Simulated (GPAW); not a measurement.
# Screening of a field by alpha-In2Te3 ferroelectric layer monolayer

Aim: the dipole that a field along the normal induces in alpha-In2Te3 ferroelectric layer monolayer.

Method: GPAW, PAW setups; layer in a repeated cell with vacuum, relaxation of atoms and in-plane cell, in the first sound run; inputs show where later runs differ, in GPAW 26.7.0.

## (1) Starting point

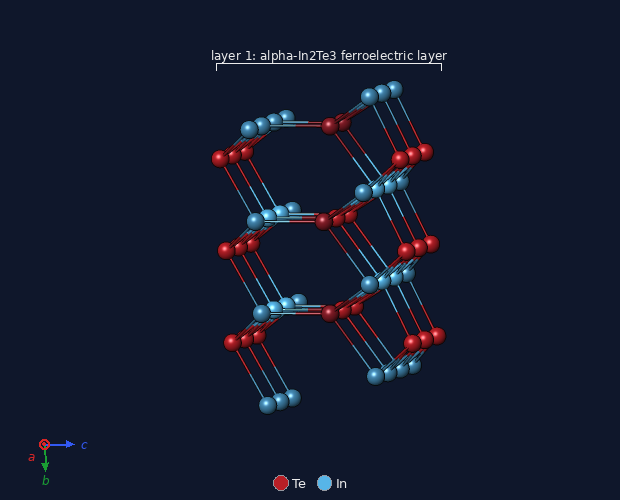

The starting structure, seen from the side, with the c axis across the page (tellurium red, indium blue). 2×2×1 cells are drawn. Some periodic images of atoms are drawn too.

The cell holds 5 atoms: 3 Te and 2 In. Its edges and angles: a = 4.400 Å, b = 4.400 Å, c = 21.352 Å, α = 90.0°, β = 90.0°, γ = 120.0°. Vacuum lies along c.

## (2) Relaxation

Forces are removed first; all later runs use this geometry.

run.py

```python
import json
import numpy as np
from ase import Atoms
from ase.filters import FrechetCellFilter
from ase.optimize import BFGS
from gpaw import GPAW, PW

slab = Atoms(
    ['Te', 'In', 'Te', 'In', 'Te'],
    positions=[
        [0.00000, 0.00000, 7.00000],
        [-0.00000, 2.54034, 8.43981],
        [-0.00000, 2.54034, 11.23981],
        [2.20000, 1.27017, 13.10238],
        [0.00000, 0.00000, 14.35238]],
    cell=[[4.4, 0.0, 0.0], [-2.2, 3.81051, 0.0], [0.0, 0.0, 21.3524]],
    pbc=[True, True, True])

slab.calc = GPAW(mode=PW(600), xc='PBE', kpts={'size': (9, 9, 1), 'gamma': True},
                 occupations={'name': 'fermi-dirac', 'width': 0.05}, nbands='160%',
                 convergence={'density': 1e-05}, maxiter=200,
                 symmetry={'tolerance': 1e-3}, txt='slab.txt')
result = {}
# The in-plane cell is free; stress needs a cell that repeats along all three vectors
path = []
opt = BFGS(FrechetCellFilter(slab, mask=[1, 1, 0, 0, 0, 1]), maxstep=0.2)
opt.attach(lambda: path.append((slab.get_potential_energy(), slab.positions.tolist(), slab.get_forces().tolist())))
result['relaxed'] = bool(opt.run(fmax=0.02, steps=45))
result['path'] = path
result['cell'] = slab.cell.tolist()
print('in-plane lattice', slab.cell.cellpar().round(4)[[0, 1, 5]])
energy = slab.get_potential_energy()
fermi = slab.calc.get_fermi_level()
v = slab.calc.get_electrostatic_potential().mean((0, 1)) - fermi
n = slab.calc.get_pseudo_density().mean((0, 1))
L = slab.cell[2, 2]
z = np.arange(len(v)) * L / len(v)
low, high = slab.positions[:, 2].min(), slab.positions[:, 2].max()
below, above = np.interp([low - 4.8, high + 4.8], z, v)
slopes = [np.interp(x, z, np.gradient(v, z)) for x in (low - 4.8, high + 4.8)]
eps = np.array([[slab.calc.get_eigenvalues(k, s) for k in range(len(slab.calc.get_ibz_k_points()))]
                for s in range(slab.calc.get_number_of_spins())]) - fermi
top, bottom = eps[eps < 0].max(), eps[eps > 0].min()
dipole = slab.get_dipole_moment()[2]
print(f'energy {energy:.4f} eV, Fermi level {fermi:.4f} eV, dipole {dipole:.5f} e A')
print(f'potential 4.8 A off the faces, from the Fermi level: lower {below:.4f} eV, upper {above:.4f} eV')
print(f'slope of the potential there: lower {slopes[0]:.5f}, upper {slopes[1]:.5f} eV/A')
print(f'nearest levels on the mesh: {top:.4f} and {bottom:.4f} eV')
print('magnetic moment', round(slab.get_magnetic_moment(), 3))
result.update(energy=energy, fermi=fermi, dipole=dipole, below=below, above=above, slopes=slopes, edges=[top, bottom],
              z=z.tolist(), v=v.tolist(), n=n.tolist(), positions=slab.positions.tolist(),
              forces=slab.get_forces(apply_constraint=False).tolist(), moments=slab.get_magnetic_moments().tolist())
json.dump(result, open('result.json', 'w'))
```

Command:

```bash
OMP_NUM_THREADS=1 OPENBLAS_NUM_THREADS=1 python run.py
```

Output:

```text
Step          Energy          fmax
BFGS:    0      -16.408902        1.074203
BFGS:    1      -16.442738        0.923212
BFGS:    2      -16.541888        0.154366
BFGS:    3      -16.542768        0.137529
BFGS:    4      -16.546744        0.047508
BFGS:    5      -16.546819        0.041098
BFGS:    6      -16.547152        0.029572
BFGS:    7      -16.547206        0.018027
in-plane lattice [  4.3893   4.3893 120.    ]
energy -16.5472 eV, Fermi level -0.0979 eV, dipole -0.14346 e A
potential 4.8 A off the faces, from the Fermi level: lower 4.5751 eV, upper 4.8919 eV
slope of the potential there: lower -0.07251, upper -0.07226 eV/A
nearest levels on the mesh: -0.3923 and 0.2699 eV
magnetic moment 0.0
```

The job ended after 9.1 min (1 thread of Intel Xeon Platinum 8488C (Sapphire Rapids), shared host; peak memory 0.53 GiB).

This step gave:

- dipole along the normal: -0.1435 e·Å
- levels nearest the Fermi level on the mesh: -0.3923, 0.2699 eV from the Fermi level

The electrostatic potential energy of an electron (without an applied field's), less the Fermi level, planar mean oscillates, so the rows of the table below give means over windows of 2 Å about each position, cut where the curve ends. Its maxima inside the range that stand out by 2 % of the span (Å: eV): 7.8: -6.76, 9.8: 2.62, 12.1: -1.67, 13.7: -4.70. Its minima: 7.1: -13.3, 8.4: -10.9, 11.2: -11.6, 13.0: -10.1, 14.4: -12.2.

The electrostatic potential energy of an electron (without an applied field's), less the Fermi level, planar mean by z; means over each step:

```
z (Å)  electrostatic potential energy of an electron (without an applied field's), less the Fermi level, planar mean (eV)
    0                                                                                                                4.70
    2                                                                                                                4.59
    4                                                                                                                4.43
    6                                                                                                              -0.420
    8                                                                                                               -9.04
   10                                                                                                              -0.563
   12                                                                                                               -6.39
   14                                                                                                               -8.02
   16                                                                                                                3.46
   18                                                                                                                4.98
   20                                                                                                                4.84
```

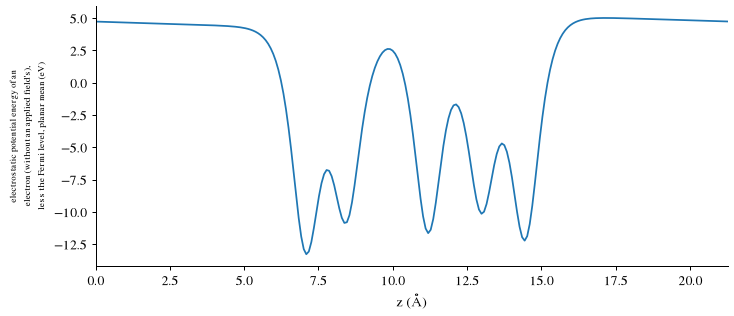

Electrostatic potential energy of an electron (without an applied field's), less the Fermi level, planar mean, plotted against z.

The pseudo valence density, planar mean oscillates, so the rows of the table below give means over windows of 2 Å about each position, cut where the curve ends. Its maxima inside the range that stand out by 2 % of the span (Å: e/Å³): 6.5: 0.197, 8.4: 0.834, 10.8: 0.193, 11.8: 0.241, 13.0: 0.844, 15.0: 0.196. Its minima: 7.0: 0.0925, 9.7: 0.0749, 11.1: 0.0882, 12.1: 0.217, 14.5: 0.0874.

The pseudo valence density, planar mean by z; means over each step:

```csv
z (Å),"pseudo valence density, planar mean (e/Å³)"
2,4.0e-6
4,0.00110
6,0.0917
8,0.427
10,0.131
12,0.301
14,0.312
16,0.0545
18,3.2e-4
20,1.3e-6
```

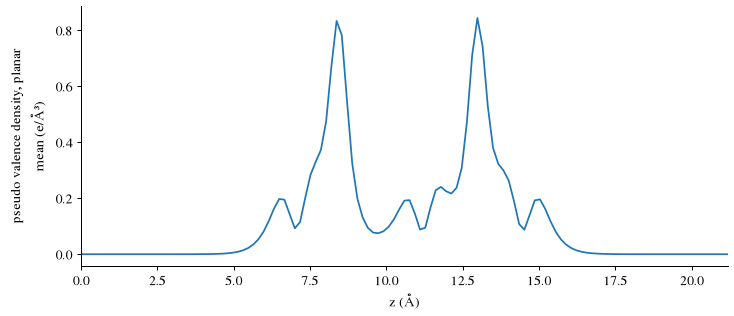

Pseudo valence density, planar mean against z.

The relaxation lowered the energy of the cell by 0.138 eV (energies extrapolated to zero smearing; the optimiser's log prints free energies). The largest force left on a free atom is 0.018 eV/Å.

## (3) The slab's potential

With the geometry fixed, the planar mean of the potential gives the vacuum level on each side.

This step: GPAW, PAW setups; slab in vacuum (GPAW 26.7.0).

run.py, as its differences from that of step 2:

```diff
@@ -3,4 +3,2 @@
 from ase import Atoms
-from ase.filters import FrechetCellFilter
-from ase.optimize import BFGS
 from gpaw import GPAW, PW
@@ -10,23 +8,16 @@
     positions=[
-        [0.00000, 0.00000, 7.00000],
-        [-0.00000, 2.54034, 8.43981],
-        [-0.00000, 2.54034, 11.23981],
-        [2.20000, 1.27017, 13.10238],
-        [0.00000, 0.00000, 14.35238]],
-    cell=[[4.4, 0.0, 0.0], [-2.2, 3.81051, 0.0], [0.0, 0.0, 21.3524]],
-    pbc=[True, True, True])
+        [0.00000, -0.00000, 7.00000],
+        [-0.00000, 2.53417, 8.36187],
+        [-0.00000, 2.53417, 11.11619],
+        [2.19466, 1.26708, 12.91231],
+        [-0.00000, -0.00000, 14.37796]],
+    cell=[[4.38931, 0.0, 0.0], [-2.19466, 3.80125, 0.0], [0.0, 0.0, 21.378]],
+    pbc=[True, True, False])
 
-slab.calc = GPAW(mode=PW(600), xc='PBE', kpts={'size': (9, 9, 1), 'gamma': True},
+slab.calc = GPAW(mode=PW(400), xc='PBE', kpts={'size': (9, 9, 1), 'gamma': True},
                  occupations={'name': 'fermi-dirac', 'width': 0.05}, nbands='160%',
                  convergence={'density': 1e-05}, maxiter=200,
+                 poissonsolver={'dipolelayer': 'xy'},
                  symmetry={'tolerance': 1e-3}, txt='slab.txt')
 result = {}
-# The in-plane cell is free; stress needs a cell that repeats along all three vectors
-path = []
-opt = BFGS(FrechetCellFilter(slab, mask=[1, 1, 0, 0, 0, 1]), maxstep=0.2)
-opt.attach(lambda: path.append((slab.get_potential_energy(), slab.positions.tolist(), slab.get_forces().tolist())))
-result['relaxed'] = bool(opt.run(fmax=0.02, steps=45))
-result['path'] = path
-result['cell'] = slab.cell.tolist()
-print('in-plane lattice', slab.cell.cellpar().round(4)[[0, 1, 5]])
 energy = slab.get_potential_energy()
```

Output:

```text
energy -16.2237 eV, Fermi level -0.1029 eV, dipole -0.07923 e A
potential 4.8 A off the faces, from the Fermi level: lower 4.3082 eV, upper 5.1579 eV
slope of the potential there: lower -0.00014, upper 0.00017 eV/A
nearest levels on the mesh: -0.3830 and 0.2593 eV
magnetic moment 0.0
```

Wall time 69 s (1 thread); peak memory 0.26 GiB.

Numbers from this step:

- dipole along the normal: -0.07923 e·Å
- levels nearest the Fermi level on the mesh: -0.3830, 0.2593 eV from the Fermi level
- upper work function: 5.158 eV
- lower work function: 4.308 eV
- upper ionisation energy: 5.541 eV

The electrostatic potential energy of an electron (without an applied field's), less the Fermi level, planar mean oscillates, so the rows of the table below give means over windows of 2.14 Å about each position, cut where the curve ends. Its maxima inside the range that stand out by 2 % of the span (Å: eV): 7.7: -6.77, 9.8: 2.61, 12.1: -1.70, 13.6: -4.71. Its minima: 7.1: -13.3, 8.3: -10.9, 11.1: -11.6, 12.9: -10.1, 14.3: -12.2.

The electrostatic potential energy of an electron (without an applied field's), less the Fermi level, planar mean by z; means over each step:

```csv
z (Å),"electrostatic potential energy of an electron (without an applied field's), less the Fermi level, planar mean (eV)"
1.07,4.35
3.21,4.30
5.35,2.88
7.49,-9.43
9.63,-0.728
11.77,-6.41
13.91,-7.96
16.05,3.81
18.19,5.15
20.33,5.14
```

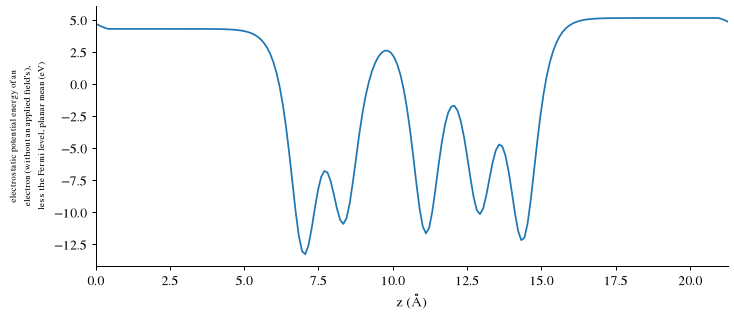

Electrostatic potential energy of an electron (without an applied field's), less the Fermi level, planar mean against z.

The pseudo valence density, planar mean oscillates, so the rows of the table below give means over windows of 2.14 Å about each position, cut where the curve ends. Its maxima inside the range that stand out by 2 % of the span (Å: e/Å³): 6.4: 0.197, 8.3: 0.845, 10.7: 0.193, 11.8: 0.237, 12.8: 0.807, 15.0: 0.195. Its minima: 7.1: 0.100, 9.6: 0.0746, 11.1: 0.0805, 12.0: 0.218, 14.3: 0.0932.

Table of pseudo valence density, planar mean by z; means over each step:

```csv
z (Å),"pseudo valence density, planar mean (e/Å³)"
1.07,0
3.21,1.7e-4
5.35,0.0486
7.49,0.365
9.63,0.179
11.77,0.266
13.91,0.328
16.05,0.0463
18.19,1.7e-4
20.33,0
```

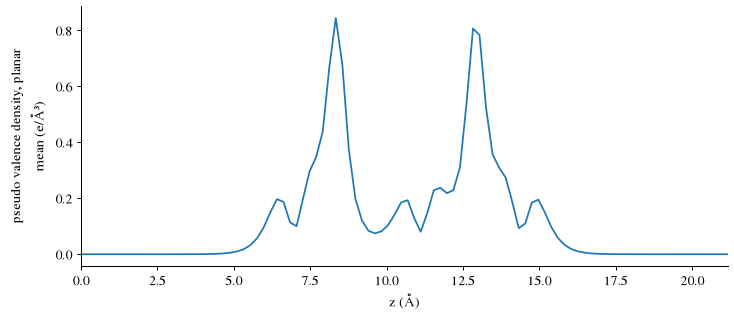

Pseudo valence density, planar mean, plotted against z.

The layer is gapped, so the Fermi level lies somewhere inside the gap, set by smearing and numerics, and these work functions are no property of the material; the band edges below the vacuum level are. The potential is flat to 1.7e-4 eV/Å where it is read, so the vacuum is wide enough.

## (4) In a field

A uniform field along the normal polarises the slab; the atoms stay fixed, so this is the electronic response alone.

run.py, as its differences from that of step 3:

```diff
@@ -4,2 +4,3 @@
 from gpaw import GPAW, PW
+from gpaw.external import ConstantElectricField
 
@@ -20,2 +21,3 @@
                  poissonsolver={'dipolelayer': 'xy'},
+                 external=ConstantElectricField(-0.2, [0, 0, 1]),
                  symmetry={'tolerance': 1e-3}, txt='slab.txt')
```

Output:

```text
energy -16.2571 eV, Fermi level -0.1060 eV, dipole -0.25506 e A
potential 4.8 A off the faces, from the Fermi level: lower 3.3565 eV, upper 6.1225 eV
slope of the potential there: lower -0.00007, upper 0.00028 eV/A
nearest levels on the mesh: -0.4031 and 0.2845 eV
magnetic moment 0.0
```

Wall time 2.8 min (1 thread); peak memory 0.44 GiB.

This step gave:

| Quantity | Value |
| --- | --- |
| dipole along the normal | -0.2551 e·Å |
| levels nearest the Fermi level on the mesh | -0.4031, 0.2845 eV from the Fermi level |
| potential below the slab, the applied field's own ramp left out | 3.357 eV from the Fermi level |
| potential above the slab, the applied field's own ramp left out | 6.123 eV from the Fermi level |

The electrostatic potential energy of an electron (without an applied field's), less the Fermi level, planar mean oscillates, so the rows of the table below give means over windows of 2 Å about each position, cut where the curve ends. Its maxima inside the range that stand out by 2 % of the span (Å: eV): 7.7: -7.34, 9.8: 2.44, 12.1: -1.43, 13.6: -4.16, 20.4: 6.12. Its minima: 7.1: -14.0, 8.3: -11.3, 11.1: -11.6, 12.9: -9.72, 14.3: -11.5.

Table of electrostatic potential energy of an electron (without an applied field's), less the Fermi level, planar mean by z; means over each step:

```
z (Å)  electrostatic potential energy of an electron (without an applied field's), less the Fermi level, planar mean (eV)
    0                                                                                                                3.62
    2                                                                                                                3.36
    4                                                                                                                3.33
    6                                                                                                               -1.93
    8                                                                                                               -9.17
   10                                                                                                              -0.996
   12                                                                                                               -6.12
   14                                                                                                               -7.11
   16                                                                                                                4.70
   18                                                                                                                6.12
   20                                                                                                                6.12
```

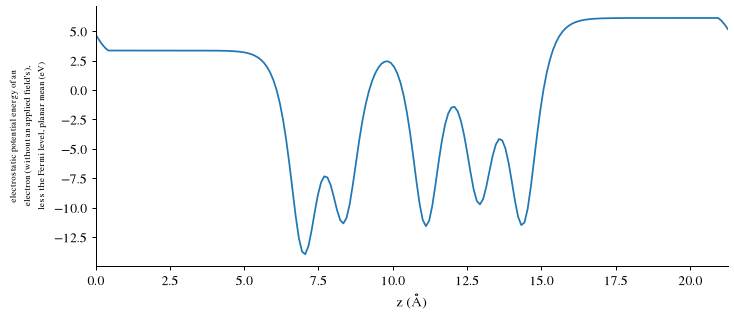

Electrostatic potential energy of an electron (without an applied field's), less the Fermi level, planar mean against z.

The dipole is now -0.255 e Å, against -0.079 in the run without a field.

## (5) Field on

run.py, as its differences from that of step 4:

```diff
@@ -21,3 +21,3 @@
                  poissonsolver={'dipolelayer': 'xy'},
-                 external=ConstantElectricField(-0.2, [0, 0, 1]),
+                 external=ConstantElectricField(-0.1, [0, 0, 1]),
                  symmetry={'tolerance': 1e-3}, txt='slab.txt')
```

Output:

```text
energy -16.2360 eV, Fermi level -0.1036 eV, dipole -0.16669 e A
potential 4.8 A off the faces, from the Fermi level: lower 3.8311 eV, upper 5.6387 eV
slope of the potential there: lower -0.00010, upper 0.00022 eV/A
nearest levels on the mesh: -0.3935 and 0.2720 eV
magnetic moment 0.0
```

The job ended after 2.7 min (1 thread; peak memory 0.44 GiB).

Numbers from this step:

| Property | Result |
| --- | --- |
| dipole along the normal | -0.1667 e·Å |
| levels nearest the Fermi level on the mesh | -0.3935, 0.2720 eV from the Fermi level |
| potential below the slab, the applied field's own ramp left out | 3.831 eV from the Fermi level |
| potential above the slab, the applied field's own ramp left out | 5.639 eV from the Fermi level |

The electrostatic potential energy of an electron (without an applied field's), less the Fermi level, planar mean oscillates, so the rows of the table below give means over windows of 2 Å about each position, cut where the curve ends. Its maxima inside the range that stand out by 2 % of the span (Å: eV): 7.7: -7.06, 9.8: 2.52, 12.1: -1.57, 13.6: -4.44, 20.0: 5.64. Its minima: 7.1: -13.6, 8.3: -11.1, 11.1: -11.6, 12.9: -9.93, 14.3: -11.8.

The electrostatic potential energy of an electron (without an applied field's), less the Fermi level, planar mean by z; means over each step:

| z (Å) | electrostatic potential energy of an electron (without an applied field's), less the Fermi level, planar mean (eV) |
| --- | --- |
| 0 | 4.00 |
| 2 | 3.83 |
| 4 | 3.80 |
| 6 | -1.51 |
| 8 | -8.92 |
| 10 | -0.927 |
| 12 | -6.24 |
| 14 | -7.42 |
| 16 | 4.24 |
| 18 | 5.63 |
| 20 | 5.64 |

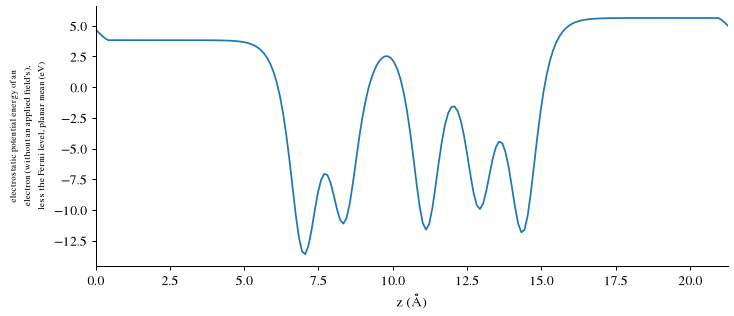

Electrostatic potential energy of an electron (without an applied field's), less the Fermi level, planar mean against z.

The dipole is now -0.167 e Å, against -0.079 in the run without a field.

## (6) Field on

run.py, as its differences from that of step 5:

```diff
@@ -21,3 +21,3 @@
                  poissonsolver={'dipolelayer': 'xy'},
-                 external=ConstantElectricField(-0.1, [0, 0, 1]),
+                 external=ConstantElectricField(-0.05, [0, 0, 1]),
                  symmetry={'tolerance': 1e-3}, txt='slab.txt')
```

Output:

```text
energy -16.2288 eV, Fermi level -0.1030 eV, dipole -0.12254 e A
potential 4.8 A off the faces, from the Fermi level: lower 4.0693 eV, upper 5.3981 eV
slope of the potential there: lower -0.00012, upper 0.00020 eV/A
nearest levels on the mesh: -0.3884 and 0.2656 eV
magnetic moment 0.0
```

Run time: 2.7 min. Hardware: 1 thread; peak memory 0.44 GiB.

The electrostatic potential energy of an electron (without an applied field's), less the Fermi level, planar mean oscillates, so the rows of the table below give means over windows of 2.14 Å about each position, cut where the curve ends. Its maxima inside the range that stand out by 2 % of the span (Å: eV): 7.7: -6.92, 9.8: 2.57, 12.1: -1.63, 13.6: -4.57, 20.4: 5.40. Its minima: 7.1: -13.4, 8.3: -11.0, 11.1: -11.6, 12.9: -10.0, 14.3: -12.0.

The electrostatic potential energy of an electron (without an applied field's), less the Fermi level, planar mean by z; means over each step:

| z (Å) | electrostatic potential energy of an electron (without an applied field's), less the Fermi level, planar mean (eV) |
| --- | --- |
| 1.07 | 4.13 |
| 3.21 | 4.07 |
| 5.35 | 2.65 |
| 7.49 | -9.58 |
| 9.63 | -0.780 |
| 11.77 | -6.36 |
| 13.91 | -7.81 |
| 16.05 | 4.04 |
| 18.19 | 5.39 |
| 20.33 | 5.37 |

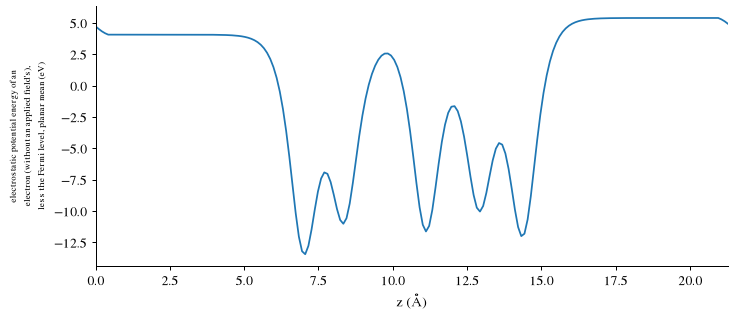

Electrostatic potential energy of an electron (without an applied field's), less the Fermi level, planar mean, plotted against z.

(Continued in part 2 of 2.)

[Logs are printed without paths, hosts, clocks, repeated set-up lines and the standing remarks that a program may print on its own settings, such as how far it seeks lower states.]

[Hosts, paths, dates, database ids (printed as entryN), source tags and the programs' standing remarks are cut or masked in the printed files.]
